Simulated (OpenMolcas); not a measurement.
**SiH₂O₂: single-point calculation (part 1 of 3)**

SiH₂O₂, computed with MRCI/ANO-S-VDZ (OpenMolcas 26.06).

The geometry comes from this level: PBE0-D4/def2-TZVP.

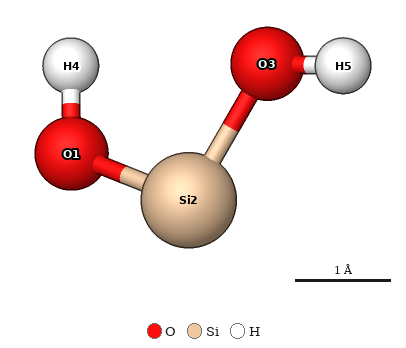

Fig. 1: The structure as given in the input (ball-and-stick view, seen at a tilt; atoms are numbered from 1 in the order of the input).

The input
```
* H2O2Si MRCI

&GATEWAY
  COORD
  5
  bohr
  O     -2.72725274    -0.19955508    -0.51967468
  Si    -0.40062194    -1.49534028     1.07279752
  O      1.95775627     0.35432365     0.12963521
  H     -2.32795361     1.22624328    -1.58000001
  H      3.59255834    -0.02475541     0.81900730
  BASIS=ANO-S-VDZ
  GROUP=NoSym

&SEWARD

&RASSCF
  FILEORB=$CurrDir/step2.RasOrb
  SPIN=1
  NACTEL=4 0 0
  INACTIVE=14
  RAS2=3
  ORBLISTING=Nothing
  ORBAPPEAR=Compact

&MOTRA
  LUMORB
  FROZEN=7

&GUGA
  ELECTRONS=18
  SPIN=1
  INACTIVE=7
  ACTIVE=3
  CIALL=1

&MRCI
  SDCI
```

Machine: 1 thread of Intel Xeon @ 2.50GHz (Skylake/Cascade Lake), 176 GiB of memory available, shared host.

Launch command:
```bash
export MOLCAS_MEM=1860
pymolcas step8.input > step8.log
```

The program's output
```
--- Start Module: gateway ---

                                              &GATEWAY

                       available to each process: 1.9 GB of memory, 1 thread

++    Symmetry information:
      ---------------------

                    Character Table for C1

                             E
                    a        1  x, y, xy, Rz, z, xz, Ry, yz, Rx, I
--

++    Basis set information:
      ----------------------

      Basis set label: O.ANO-S...3S2P.

      Electronic valence basis set:
      ------------------
      Associated Effective Charge   8.000000 au
      Associated Actual Charge      8.000000 au
      Nuclear Model: Point charge

      Shell  nPrim  nBasis  Cartesian Spherical Contaminant
         s      10       3        X
         p       6       2        X

      Basis set label: SI.ANO-S...4S3P.

      Electronic valence basis set:
      ------------------
      Associated Effective Charge  14.000000 au
      Associated Actual Charge     14.000000 au
      Nuclear Model: Point charge

      Shell  nPrim  nBasis  Cartesian Spherical Contaminant
         s      13       4        X
         p      10       3        X

      Basis set label: O.ANO-S...3S2P.

      Electronic valence basis set:
      ------------------
      Associated Effective Charge   8.000000 au
      Associated Actual Charge      8.000000 au
      Nuclear Model: Point charge

      Shell  nPrim  nBasis  Cartesian Spherical Contaminant
         s      10       3        X
         p       6       2        X

      Basis set label: H.ANO-S...2S.

      Electronic valence basis set:
      ------------------
      Associated Effective Charge   1.000000 au
      Associated Actual Charge      1.000000 au
      Nuclear Model: Point charge

      Shell  nPrim  nBasis  Cartesian Spherical Contaminant
         s       7       2        X
--

++    Molecular structure info:
      -------------------------

                    ************************************************
                    **** Cartesian Coordinates / bohr, angstrom ****
                    ************************************************

     Center  Label                x              y              z                     x              y              z
        1      O1              -2.727253      -0.199555      -0.519675             -1.443200      -0.105600      -0.275000
        2      SI2             -0.400622      -1.495340       1.072798             -0.212000      -0.791300       0.567700
        3      O3               1.957756       0.354324       0.129635              1.036000       0.187500       0.068600
        4      H4              -2.327954       1.226243      -1.580000             -1.231900       0.648900      -0.836100
        5      H5               3.592558      -0.024755       0.819007              1.901100      -0.013100       0.433400

                    ***************************************
                    *    InterNuclear Distances / bohr    *
                    ***************************************

               1 O1            2 SI2           3 O3            4 H4            5 H5
    1 O1       0.000000
    2 SI2      3.102940        0.000000
    3 O3       4.762110        3.142095        0.000000
    4 H4       1.821162        4.261333        4.695786        0.000000
    5 H5       6.462402        4.262924        1.814253        6.509431        0.000000

                    *******************************************
                    *    InterNuclear Distances / angstrom    *
                    *******************************************

               1 O1            2 SI2           3 O3            4 H4            5 H5
    1 O1       0.000000
    2 SI2      1.642005        0.000000
    3 O3       2.520000        1.662725        0.000000
    4 H4       0.963717        2.255000        2.484903        0.000000
    5 H5       3.419756        2.255842        0.960061        3.444643        0.000000
--

            Nuclear Potential Energy            103.64625371 au

--- Stop Module: gateway /rc=_RC_ALL_IS_WELL_ ---

--- Start Module: seward ---

                                              &SEWARD

                       available to each process: 1.9 GB of memory, 1 thread

               SEWARD will generate:
                  Multipole Moment integrals up to order  2
                  Kinetic Energy integrals
                  Nuclear Attraction integrals (point charge)
                  One-Electron Hamiltonian integrals
                  Velocity integrals
                  Orbital angular momentum around ( -0.3588  -0.6155   0.3712 )
                  Velocity quadrupole around ( -0.3588  -0.6155   0.3712 )
                  Two-Electron Repulsion integrals

                   Integrals are discarded if absolute value <: 1.00E-14
                   Integral cutoff threshold is set to       <: 1.00E-16

            Nuclear Potential Energy            103.64625371 au

      Basis set specifications :
      Symmetry species         a
      Basis functions           35

--- Stop Module: seward /rc=_RC_ALL_IS_WELL_ ---
--- Module seward spent 1 second ---

--- Start Module: rasscf ---

                                              &RASSCF

                       available to each process: 1.9 GB of memory, 1 thread

      Header of the ONEINT file:
      --------------------------

      OrdInt status: non-squared

      Cartesian coordinates in angstrom:
      -----------------------------------------------------
      No.  Label        X            Y            Z
      -----------------------------------------------------
       1   O1        -1.44320000  -0.10560000  -0.27500000
       2   SI2       -0.21200000  -0.79130000   0.56770000
       3   O3         1.03600000   0.18750000   0.06860000
       4   H4        -1.23190000   0.64890000  -0.83610000
       5   H5         1.90110000  -0.01310000   0.43340000
      -----------------------------------------------------
      Nuclear repulsion energy =  103.64625371

++    Wave function specifications:
      -----------------------------

      Number of closed shell electrons          28
      Number of electrons in active shells       4
      Max number of holes in RAS1 space          0
      Max nr of electrons in RAS3 space          0
      Number of inactive orbitals               14
      Number of active orbitals                  3
      Number of secondary orbitals              18
      Spin quantum number                      0.0
      State symmetry                             1
--

++    Orbital specifications:
      -----------------------

      Symmetry species                           1
                                                 a
      Frozen orbitals                            0
      Inactive orbitals                         14
      Active orbitals                            3
      RAS1 orbitals                              0
      RAS2 orbitals                              3
      RAS3 orbitals                              0
      Secondary orbitals                        18
      Deleted orbitals                           0
      Number of basis functions                 35
--

++    CI expansion specifications:
      ----------------------------

      Number of CSFs                             6
      Number of spin combinations                6
      Number of determinants                     9
      Number of root(s) required                 1
      Root chosen for geometry opt.              1
      CI root used                               1

      highest root included in the CI            1
      max. size of the explicit Hamiltonian      6
--

++    Optimization specifications:
      ----------------------------

      RASSCF algorithm: Conventional
      Maximum number of macro iterations       200
      Maximum number of SX iterations          100
      Threshold for RASSCF energy            1.000E-08
      Threshold for max MO rotation          1.000E-01
      Threshold for max BLB element          1.000E-04
      Level shift parameter                  5.000E-01
      Make Quasi-Newton update
--

      The MO-coefficients are taken from the file:
      step2.RasOrb
      Title: RASSCF average (pseudo-natural) orbitals

      Total molecular charge    0.00

      ************************************************************************************************************************
      *                                            Wave function control section                                             *
      ************************************************************************************************************************

                                         RASSCF iterations: Energy and convergence statistics
                                         ----------------------------------------------------

          iter iter root      energy       change     param      element    value   shift minimum  type update hh:mm:ss
 Nr of preliminary CI iterations:   1
        1   1    8    1  -439.80667740    0.00E+00   4.29E-04   10  30 1  1.02E-03*  0.00   0.00    SX    NO    0:00:00
        2   1    7    1  -439.80668298   -5.59E-06* -6.09E-04   14  30 1 -2.00E-04*  0.00   0.00    SX    NO    0:00:00
        3   1    7    1  -439.80668328   -2.99E-07* -3.19E-04   13  28 1 -1.79E-04*  0.00   0.00    SX    NO    0:00:00
        4   1    7    1  -439.80668335   -6.88E-08* -2.88E-04   13  28 1  1.27E-04*  0.00   0.00    SX    NO    0:00:00
        5   1    7    1  -439.80668336   -1.08E-08* -1.25E-04   13  28 1 -1.06E-04*  0.00   0.57    SX   YES    0:00:00
        6   1    6    1  -439.80668337   -9.60E-09  -8.45E-05   13  28 1  7.89E-05   0.00   0.61    QN   YES    0:00:00
      Convergence after  6 iterations
        7   1    6    1  -439.80668338   -7.44E-09  -8.45E-05   10  32 1 -7.89E-06   0.00   0.61    QN   YES    0:00:00

      ************************************************************************************************************************
                                                      Wave function printout:
                       occupation of active orbitals, and spin coupling of open shells (u,d: Spin up or down)
      ************************************************************************************************************************

      Note: transformation to natural orbitals
      has been made, which may change the order of the CSFs.

      printout of CI-coefficients larger than  0.05 for root  1
      energy=    -439.806683
      conf/sym  111     Coeff  Weight
             1  220   0.99446 0.98895
             6  022  -0.10413 0.01084

      Natural orbitals and occupation numbers for root  1
      sym 1:   1.978315   1.999593   0.022092

      ************************************************************************************************************************
      *                                                    Final results                                                     *
      ************************************************************************************************************************

++    Final optimization conditions:
      ------------------------------

      Average CI energy                            -439.80668338
      RASSCF energy for state  1                   -439.80668338
      Super-CI energy                                -0.00000001
      RASSCF energy change                           -0.00000001
      Max change in MO coefficients              -6.736E-05
      Max non-diagonal density matrix element    -8.447E-05
      Maximum BLB matrix element                 -7.895E-06
      (orbital pair  10,  32 in symmetry   1)
      Norm of electronic gradient            1.958E-05
--

      Final state energy(ies):
      ------------------------

::    RASSCF root number  1 Total energy:   -439.80668338
      Von Neumann Entropy (Root   1) =  0.08765

      Mulliken population analysis for root number:  1
      -----------------------------------------------

++    Molecular charges:
      ------------------

      Mulliken charges per centre
      ---------------------------

                O1      SI2     O3      H4      H5
      Total    8.9315 12.9952  8.9479  0.5598  0.5656

      N-E     -0.9315  1.0048 -0.9479  0.4402  0.4344

      Total electronic charge=   32.000000

      Total            charge=   -0.000000
--

      Expectation values of various properties for root number:  1
      -----------------------------------------------------------

++    Molecular properties:
      ---------------------

      Charge (e):
                      =   -0.0000
      Dipole Moment (debye):
      Origin of the operator (angstrom)=   -0.1899   -0.3257    0.1964
                   X=  2.2643E+00               Y= -1.0505E-02               Z=  5.3735E-01           Total=  2.3272E+00
      Quadrupole Moment (debye*angstrom):
      Origin of the operator (angstrom)=   -0.1899   -0.3257    0.1964
                  XX= -2.7150E+01              XY= -2.9417E+00              XZ=  1.7824E+00              YY= -2.6740E+01
                  YZ=  1.0416E+00              ZZ= -2.5022E+01
      In traceless form (debye*angstrom)
                  XX= -1.2681E+00              XY= -4.4126E+00              XZ=  2.6736E+00              YY= -6.5449E-01
                  YZ=  1.5623E+00              ZZ=  1.9226E+00
--

      LoProp population analysis for root number:  1
      -----------------------------------------------

++    LoProp analysis:
      ----------------

++    Static properties:
      ------------------

      LoProp Charges per center

                   O1       SI2      O3       H4       H5
      Nuclear      8.0000  14.0000   8.0000   1.0000   1.0000
      Electronic  -8.7374 -13.1304  -8.7939  -0.6733  -0.6649

      Total       -0.7374   0.8696  -0.7939   0.3267   0.3351
--

      Natural Bond Order analysis for root number:  1
```

Timing: the OpenMolcas run behind this (5 atoms in its input) took 5.7 s on one thread of Intel Xeon Platinum 8259CL (Skylake/Cascade Lake). The machine was shared with other jobs, which can slow a run.
